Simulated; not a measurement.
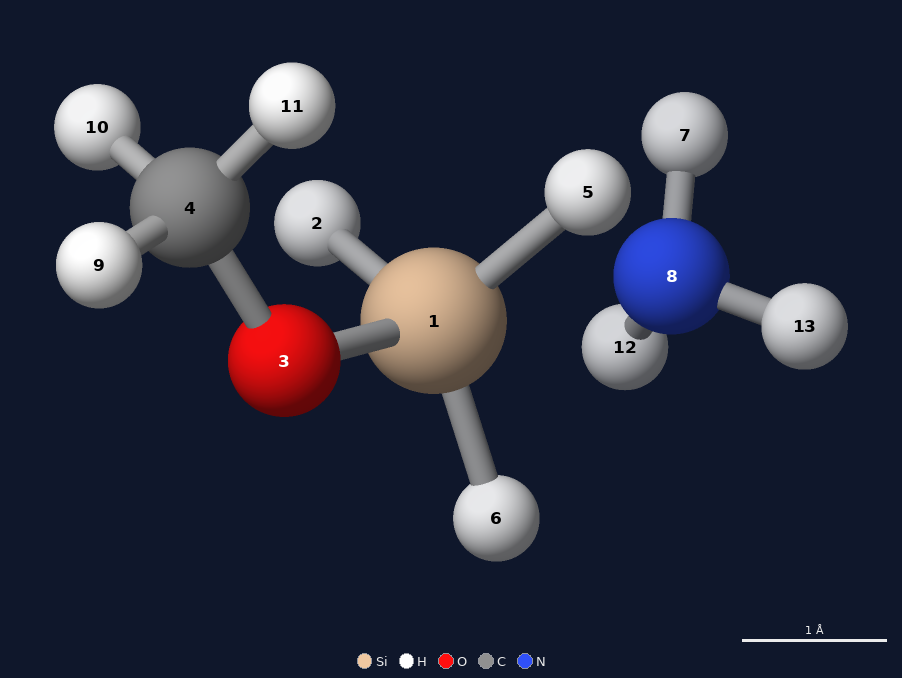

Atoms carry their numbers in the input. The computed structure is the end point of a PBE0-D4/def2-TZVP optimisation.

What are the angles H2–Si1–O3, O3–Si1–H6, Si1–O3–C4, O3–C4–H9, O3–C4–H10?

| angle | degrees |
| --- | --- |
| H2–Si1–O3 | 106.1 |
| O3–Si1–H6 | 101.6 |
| Si1–O3–C4 | 120.8 |
| O3–C4–H9 | 108.9 |
| O3–C4–H10 | 111.8 |

The PBE0-D4/def2-TZVP run behind this (13 atoms in its input) took 62 s (wall time) on 4 threads of Arm Neoverse V2. The host was shared, so the time is rough. The program was a development build.
